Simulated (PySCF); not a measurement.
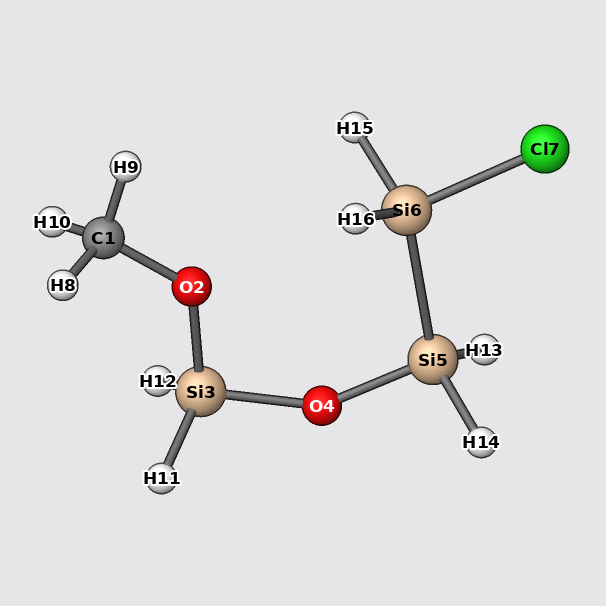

The questions are on isotropic NMR shieldings of the O atoms. Computed geometry: GFN2-xTB optimisation. No frequency run is at hand to confirm it as a minimum. Method: GIAO PBE0/pcSseg-1 NMR shielding, non-relativistic, gas phase (PySCF 2.14.0).

List the isotropic NMR shieldings of the O atoms.

```
atom  σ (ppm)
  O2    319.2
  O4    303.7
```

The geometry is semi-empirical. Around Si such bond lengths and angles can be off by a tenth of an ångström or more and by several degrees, and values that hang on the shape move with them.

The PBE0/pcSseg-1 NMR shielding run behind this (16 atoms in its input) took 45 s on one thread of Intel Xeon Platinum 8259CL, with a peak memory of 0.85 GiB. The host was shared, so the time is rough.
